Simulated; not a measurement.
**Single-point calculation, with input and output: GaN**

The run: single-point calculation of GaN (slab, 6 atoms in the cell). Method and program: DFT, LDA, all-electron PAW with datasets made for the crystal, scalar-relativistic, no spin polarisation.

It belongs to a series of runs on one base structure; here: crystal datasets.

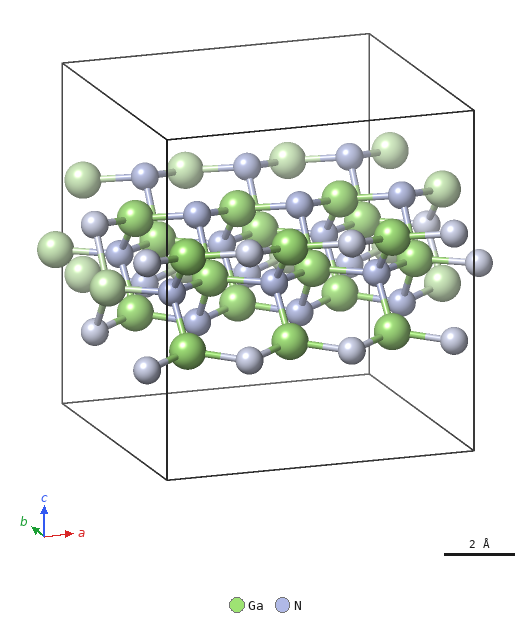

The structure (ball-and-stick view of the 3 × 2 repeat of the cell, with the vacuum cut short, seen slightly off an axis; neighbours outside the cell are drawn fainter). An atom can appear more than once, as a periodic image. Near neighbours in the periodic cell (some may lie outside the picture): Ga has 3 N at 1.82 to 1.95 Å; N has 3 Ga at 1.82 to 1.96 Å; Ga has 4 N at 1.91 to 1.96 Å; N has 4 Ga at 1.91 to 1.95 Å.

### Input file
```yaml
crystal:
  lattice:
    - [3.1502581348, 0.0, 0.0]
    - [0.0, 4.4551377792, 0.0]
    - [0.0, 0.0, 19.1503]
  atoms:
    - { symbol: Ga, position: [0.25, 0.0927426509, 0.4260638222] }
    - { symbol: "N", position: [0.75, 0.8905406695, 0.4159322844] }
    - { symbol: Ga, position: [0.75, 0.6383759669, 0.5000000041] }
    - { symbol: "N", position: [0.25, 0.395057329, 0.4999999544] }
    - { symbol: Ga, position: [0.25, 0.092742781, 0.573936205] }
    - { symbol: "N", position: [0.75, 0.8905406027, 0.58406773] }
kpoints:
  mp_grid: { grid: [8, 6, 1] }
scf:
  occupations: { method: fermi_dirac, width: 0.02 }
hamiltonian:
  xc: lda
  pseudopotentials: { kind: all_electron, datasets: crystal }
output:
  forces: true
  stress: true
  eigenvalues: true
efield:
  axis: 3
  amplitude: 0
  dipole_correction: true
```

Machine: 2 threads of Intel Xeon @ 2.90GHz (Ice Lake), 64 GiB of memory available, shared host.

Command:
```bash
dft run input.yaml --threads 2 --pin off --max-ram 4096MiB --backend cpu --events-out ev --progress --plain --runs-dir out
```

### What the program printed
```
hamiltonian.pseudopotentials.datasets: crystal makes datasets for this crystal and solves the spheres of its atoms anew in each pass: cutoff 500.0 eV, the density's 2000.0 eV; recipe 88ea8243ceb2.33, for an error of 0.50 meV an atom under PBE, 3.0 meV for the cell; an energy difference from a run of another recipe may be off by several times the error for the cell, under r2SCAN by more, where some 0.1 meV an atom stays at smaller errors; N in spheres of 0.810 Å, 5 of its electrons in bands; Ga in spheres of 1.011 Å, 13 of its electrons in bands, 8 on its site; only band paths and densities of states list, in semicore columns, the levels of the semicore shells that are solved separately: 3s of Ga, 3p of Ga
Engine: dft, x86_64-unknown-linux-gnu
Pseudopotentials: kind: all_electron
Pseudopotential: Ga, paw, valence charge 21, recommended cutoff 500 eV (normal), crystal/all_electron/lda/scalar/gaussian/Ga, Koelling and Harmon's equation, gaussian nucleus
Pseudopotential: N, paw, valence charge 5, recommended cutoff 500 eV (normal), crystal/all_electron/lda/scalar/gaussian/N, Koelling and Harmon's equation, gaussian nucleus
Functional definition: SPW92
  exchange = slater_x
  correlation = pw_c
Crystal: 6 atoms, lattice volume = 268.771 Å³
Basis set: ecut = 500 eV, 6739 PW (Γ)
Bands: 33, of which v1, the nominal top of the filled ones, is band 27 counted from 1 (26 counted from 0)
Symmetry: 2 space group operations
k-points: 20 of 48 (time reversal used)
Non-local potential: Ga, projectors of the file, l = 0: 1, l = 1: 1, l = 2: 2
Non-local potential: N, projectors of the file, l = 0: 1, l = 1: 1
PAW form: soft (Blöchl's): semilocal exchange-correlation on the pseudo side does not see the compensation charge
PAW one-centre angular grid: Ga, 590 points (default); XC on its mesh's 1815 points in the sphere
PAW one-centre angular grid: N, 110 points (default); XC on its mesh's 1887 points in the sphere
Initial density: superposition of atomic densities (neutral atoms: chi_scale 0, normalization atom)
Initial wavefunctions: pseudopotential atomic-orbital guess
Functional: x = slater, c = lda
iter 1 solved again at ethr=4.75e-2 eV; its pass at ethr=1.00e-1 eV (dr2=2.56e1 eV) is discarded
SCF iter   1: F=—  HF=-162918.981605 eV  |F-HF|=—  |Δ(HF+E_count)|=         —  Δρ=8.68e-2  dr2=2.62e1  ethr=4.75e-2  p=-0.000 e·Å  D=-6.07e-12 V/Å  ΔV_dip=0.00 eV  dr2_dipole=2.47e-12  V_vac-E_F(+/−)=8.89/8.89 eV  ⟨swp⟩=2.0  Hψ=3345  notcnv=0
efield: sawtooth ramp at fractional position 0.9500 (placed from the atoms, in the widest stretch of the axis that holds none; the zero of the levels goes with the place), width 0.1000; the density the first Hamiltonian is built on has a dipole p = -0.000 e·Å; the dipole correction subtracts the counter field D = -6.07e-12 V/Å, which shifts the + side's vacuum level by +0.00 eV against the − side's; the planar-averaged density in the ramp window peaks in size at 2.4e-6 e/Å³
preconditioner: auto → Resta (q_TF=auto, 2.088 Å⁻¹)  ε∞=2.2  [insulator: Δε(μ)=3.511 eV  Ē_g=15.383 eV  σ=0.020 eV  W_gap=1.00  n_scr=36 (ndim 8)  ℏωp=16.6 eV  f_vac=0.656  D(μ)=0.00/eV (n_scr^D=0)  ε∞_Penn≈2.2  vacuum switching on, ρ_ref=1.7e-2 e/Å³]
iter 2 solved again at ethr=3.96e-3 eV; its pass at ethr=4.75e-2 eV (dr2=2.14e0 eV) is discarded
SCF iter   2: F=—  HF=-162912.336239 eV  |F-HF|=—  |Δ(HF+E_count)|=    6.65e0  Δρ=3.71e-2  dr2=2.15e0  ethr=3.96e-3  p=0.000 e·Å  D=1.87e-6 V/Å  ΔV_dip=-0.00 eV  dr2_dipole=1.94e-12  V_vac-E_F(+/−)=5.51/5.51 eV  ⟨swp⟩=3.5  Hψ=3074  notcnv=0  defer=21
SCF iter   3: F=—  HF=-162911.747095 eV  |F-HF|=—  |Δ(HF+E_count)|=   5.89e-1  Δρ=1.20e-2  dr2=2.99e-1  ethr=3.96e-3  p=0.000 e·Å  D=1.44e-6 V/Å  ΔV_dip=-0.00 eV  dr2_dipole=5.50e-12  V_vac-E_F(+/−)=5.76/5.76 eV  ⟨swp⟩=3.7  Hψ=1647  notcnv=0  defer=13
SCF iter   4: F=—  HF=-162911.691944 eV  |F-HF|=—  |Δ(HF+E_count)|=   5.52e-2  Δρ=8.71e-3  dr2=2.23e-1  ethr=5.54e-4  p=-0.000 e·Å  D=-2.22e-7 V/Å  ΔV_dip=0.00 eV  dr2_dipole=5.36e-12  V_vac-E_F(+/−)=5.21/5.21 eV  ⟨swp⟩=4.8  Hψ=1952  notcnv=0  defer=18
SCF iter   5: F=—  HF=-162911.642824 eV  |F-HF|=—  |Δ(HF+E_count)|=   4.91e-2  Δρ=1.09e-3  dr2=2.65e-3  ethr=4.14e-4  p=-0.000 e·Å  D=-7.86e-9 V/Å  ΔV_dip=0.00 eV  dr2_dipole=1.96e-11  V_vac-E_F(+/−)=5.18/5.18 eV  ⟨swp⟩=4.3  Hψ=1616  notcnv=0  defer=11
SCF iter   6: F=—  HF=-162911.646497 eV  |F-HF|=—  |Δ(HF+E_count)|=   3.67e-3  Δρ=4.03e-4  dr2=3.84e-4  ethr=4.91e-6  p=0.000 e·Å  D=1.52e-6 V/Å  ΔV_dip=-0.00 eV  dr2_dipole=9.19e-11  V_vac-E_F(+/−)=5.19/5.19 eV  ⟨swp⟩=4.0  Hψ=1952  notcnv=0  defer=13
SCF iter   7: F=—  HF=-162911.646530 eV  |F-HF|=—  |Δ(HF+E_count)|=   3.24e-5  Δρ=1.53e-4  dr2=8.84e-5  ethr=7.11e-7  p=-0.000 e·Å  D=-1.33e-6 V/Å  ΔV_dip=0.00 eV  dr2_dipole=6.34e-11  V_vac-E_F(+/−)=5.18/5.18 eV  ⟨swp⟩=3.4  Hψ=1384  notcnv=0  defer=5
SCF iter   8: F=—  HF=-162911.646540 eV  |F-HF|=—  |Δ(HF+E_count)|=   1.08e-5  Δρ=6.37e-5  dr2=1.00e-5  ethr=1.64e-7  p=0.000 e·Å  D=4.03e-6 V/Å  ΔV_dip=-0.00 eV  dr2_dipole=6.14e-10  V_vac-E_F(+/−)=5.16/5.16 eV  ⟨swp⟩=3.4  Hψ=1398  notcnv=0  defer=5
SCF iter   9: F=—  HF=-162911.646536 eV  |F-HF|=—  |Δ(HF+E_count)|=   4.80e-6  Δρ=1.28e-5  dr2=3.37e-7  ethr=1.85e-8  p=-0.000 e·Å  D=-2.71e-6 V/Å  ΔV_dip=0.00 eV  dr2_dipole=3.38e-10  V_vac-E_F(+/−)=5.17/5.17 eV  ⟨swp⟩=3.3  Hψ=1685  notcnv=0  defer=5
SCF iter  10: F=—  HF=-162911.646536 eV  |F-HF|=—  |Δ(HF+E_count)|=   1.34e-7  Δρ=5.84e-6  dr2=1.68e-7  ethr=6.23e-10  p=0.000 e·Å  D=5.12e-6 V/Å  ΔV_dip=-0.00 eV  dr2_dipole=1.10e-9  V_vac-E_F(+/−)=5.17/5.17 eV  ⟨swp⟩=3.1  Hψ=1644  notcnv=0  defer=3
SCF iter  11: F=-162911.646536 eV  HF=-162911.646536 eV  |F-HF|=5.44e-9  |Δ(HF+E_count)|=   6.23e-8  Δρ=1.82e-6  dr2=7.84e-9  ethr=3.11e-10  p=-0.000 e·Å  D=-3.33e-6 V/Å  ΔV_dip=0.00 eV  dr2_dipole=5.20e-10  V_vac-E_F(+/−)=5.17/5.17 eV  ⟨swp⟩=3.1  Hψ=1533  notcnv=0  defer=3
SCF 1 converged in 11 iterations: F = -162911.646539 eV  dr2 = 7.84e-9
  Residual-converged pass: ⟨swp⟩=3.0  Hψ=1468  notcnv=0  max |occ|·‖R‖ = 5.7e-6 eV (tolerance 6.7e-6 eV)  dr2=8.25e-9  dr2_onsite=4.89e-9  max |Δocc| = 3.0e-20
  greatest PAW one-centre occupation: 0.972 electrons in one spin orbital (limit 2), on the Ga atom at site 4 (counted from 0), in its partial waves of l = 2
```

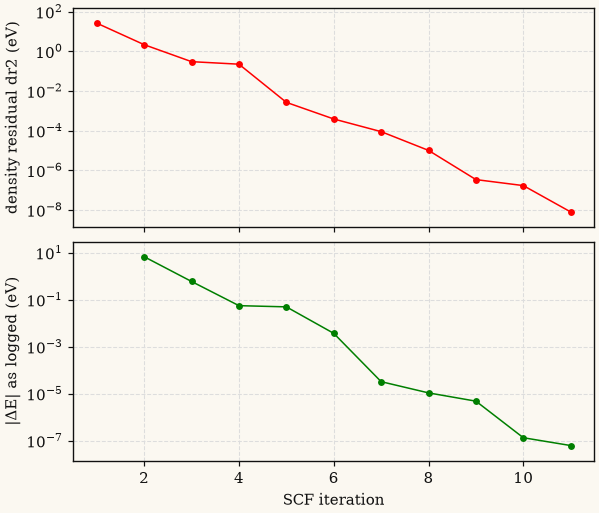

Convergence of the self-consistent field: density residual dr2 and size of the energy change against the SCF iteration. The residual falls at every step.

```
SCF converged after 11 iterations
Free energy (F): -162911.646539 eV
Harris-Foulkes:  -162911.646539 eV  (|F-HF|=5.44e-9)
Internal energy: -162911.646539 eV  (E = F + TS)
E sigma→0 (E₀):  -162911.646539 eV
Past the cutoff: the bands carry plane waves up to 1.75 times it, of which those up to 1.5 times it add -0.000250 eV an atom, each by itself; the spheres take 0.000359 eV an atom off the energy for waves past 1.75 times it
By the cutoff:   a pressure is off by up to 0.006 GPa (1.2 times the spheres' own share and the shells' term, over an atom's volume, and 0.004 GPa: a bound that held against runs at twice the plane waves)
Past the cutoffs: a stress includes 0.0004 GPa for waves and charges beyond them, in addition to the slope of what the spheres take
In the spheres:  the bands' charges fall short by 4.9e-6 e at most (sound up to 1e-3), those of shells solved beside the bands by 1.3e-7 e (sound up to 5e-4)
Fermi energy:    -0.813262 eV
Dipole field:    D = 0.000024 V/Å  (p = 0.000036 e·Å, saw-weighted, corrected)
Work function:   Φ+ = 5.1655 eV   Φ− = 5.1659 eV
Levels:          The Fermi level and band energies are counted from a zero that moves with the ramp; work functions are not
--- Per-component energies (eV) ---
  E_band       = -630.840704
  E_kinetic    = 887.117874
  E_local      = -91861.874668  (includes V_loc(G=0)·N_el)
  E_nonlocal   = 355.599563
  E_hartree    = 44951.385393
  E_xc         = -363.749366
  E_vxc        = -455.836139  (∫ρ·V_xc dr)
  E_paw        = -170036.833551  (= ΣΔE_a)
  E_vpaw       = -25121.305208  (= ΣTr[D̂ρ^β])
  E_efield     = 0.000000  (sawtooth field / dipole correction)
  E_vefield    = 0.000000  (∫n·V_field dr)
  E_ewald      = 27494.016705
  E_smearing   = -0.000000  (= −TS)
  E_closure    = 25662.691513  (closes the sum)
  Σ components = -162911.646539   (vs F -162911.646539, Δ=0.00e0)
  The terms above E_closure are by the made datasets' own strengths, without shells solved beside the bands.
--- Forces (eV/Å), atoms counted from 1 ---
  atom   1  Ga     0.00000000     0.01492381    -0.00525525
  atom   2  N      0.00000000    -0.01673380    -0.01150132
  atom   3  Ga     0.00000000     0.00364523     0.00001493
  atom   4  N      0.00000000     0.00000007    -0.00001742
  atom   5  Ga     0.00000000     0.01492912     0.00527883
  atom   6  N      0.00000000    -0.01677450     0.01153046
  max |Σ_I F_I| component: 5.02e-5 eV/Å
--- Stress (GPa, compression-positive) ---
        0.856076      -0.000000      -0.000000
       -0.000000      -0.679694      -0.000017
       -0.000000      -0.000017       0.031027
  P = ⅓ Tr σ = 0.0691 GPa (0.691 kbar)
  It holds what live shells' own plane waves past their cutoff add
--- Band table (eV; the first three rows and the last of 20) ---
  k-point 0: bands = ["-17.4443", "-16.8137", "-16.7715", "-15.5764", "-15.5608", "-15.5138", "-15.5134", "-15.4378", "-15.3922", "-15.3331", "-15.2587", "-15.2221", "-15.1485", "-15.1332", "-15.0138", "-14.9597", "-13.6241", "-12.9532", "-7.4814", "-5.6967", "-5.2413", "-4.3348", "-4.1557", "-2.7539", "-2.1282", "-1.9524", "-1.9277", "-0.1700", "1.8959", "2.2753"]
  k-point 1: bands = ["-17.3813", "-16.8170", "-16.7899", "-15.5676", "-15.5431", "-15.5174", "-15.5061", "-15.4350", "-15.3925", "-15.3424", "-15.2585", "-15.1663", "-15.1527", "-15.1362", "-15.0119", "-14.9558", "-13.5804", "-13.2136", "-7.4602", "-6.2678", "-5.0038", "-4.0231", "-3.8239", "-2.7435", "-2.3326", "-2.1155", "-1.9443", "0.4626", "1.8265", "2.3830"]
  k-point 2: bands = ["-17.2343", "-16.8441", "-16.8236", "-15.5467", "-15.5252", "-15.5116", "-15.4892", "-15.4338", "-15.3951", "-15.3648", "-15.2583", "-15.1609", "-15.1417", "-15.0472", "-14.9483", "-14.9128", "-13.8104", "-13.4885", "-7.3639", "-6.9782", "-4.7883", "-3.6543", "-3.2355", "-2.7223", "-2.5453", "-2.5331", "-1.6063", "1.2761", "1.7957", "2.6063"]
  k-point 19: bands = ["-16.9124", "-16.6034", "-16.5380", "-15.6062", "-15.5130", "-15.5066", "-15.4721", "-15.3905", "-15.3851", "-15.2518", "-15.2047", "-15.1148", "-15.1130", "-15.0396", "-14.9574", "-13.3451", "-13.2376", "-12.6352", "-9.0196", "-8.1709", "-7.3192", "-4.6153", "-4.1521", "-4.1280", "-3.8834", "-2.2972", "-1.4848", "0.7444", "2.6027", "3.9275"]
```

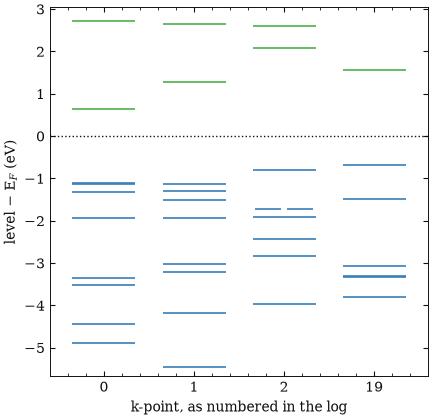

Kohn–Sham levels near the Fermi level (dotted) at the few k-points that the log prints; levels within 0.02 eV of each other stand side by side. Among these points the highest filled and lowest empty levels are 1.31 eV apart, which is the gap on the mesh.

### Summary

- outcome: converged
- electrons in bands (core shells apart): 54
- free energy: −162911.6465 eV
- Fermi energy: −0.813 eV
- gap on the k-point mesh: 1.31 eV
- largest force (length of the vector): 0.020 eV/Å
- wall time: 50 s (CPU time 96 s)
- peak memory: 1.7 GiB
